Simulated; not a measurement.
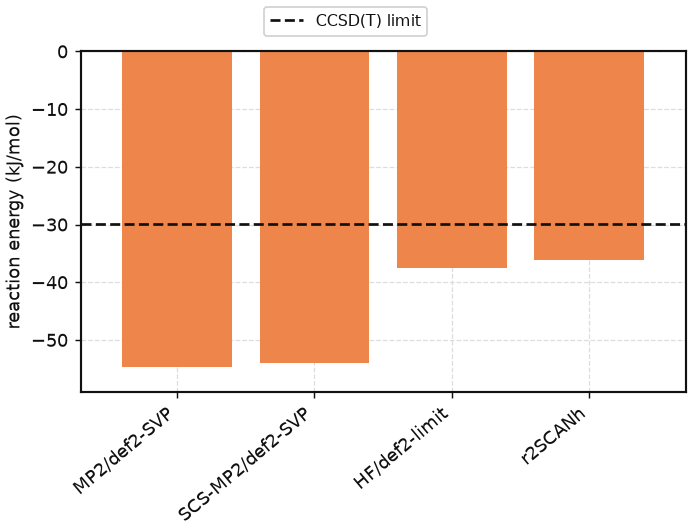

Electronic reaction energy of CH₃BSTe ([TeH]B1CS1) + Si₂H₆O (O[SiH2][SiH3]) → CH₃BOS (OB1CS1) + Si₂H₆Te ([SiH3][SiH2][TeH]) (SMILES in brackets) at several levels (functionals in def2-TZVPP unless a basis is named), isolated molecules at PBE0-D4 triple-zeta geometries, minima by their frequencies, no zero-point or thermal terms. The line is frozen-core CCSD(T) at the basis limit (MP2 extrapolated from triple and quadruple zeta, plus CCSD(T) less MP2 in a smaller set). The distance of MP2/def2-SVP and SCS-MP2/def2-SVP to the limit includes basis error. Core potentials past Kr.

What do zero-point energy and temperature add?

Answer. Zero-point change 1.8 kJ/mol; at 298.15 K and 1 bar the CCSD(T) limit plus thermal terms gives an enthalpy of reaction of −28.3 and a free energy of −30.2 kJ/mol (harmonic PBE0-D4 modes, ideal gas).

Give the values.

Answer.
| level | kJ/mol | less CCSD(T) limit |
| --- | --- | --- |
| MP2/def2-SVP | −54.7 | −24.8 |
| SCS-MP2/def2-SVP | −53.9 | −24.0 |
| HF/def2-limit | −37.6 | −7.6 |
| r2SCANh | −36.2 | −6.3 |
| CCSD(T) limit | −29.9 | 0.0 |

Note: outer-core shells are correlated without core-valence functions, which makes the correlated values less sure; spin-orbit coupling is left out, and with Te it can shift these values.
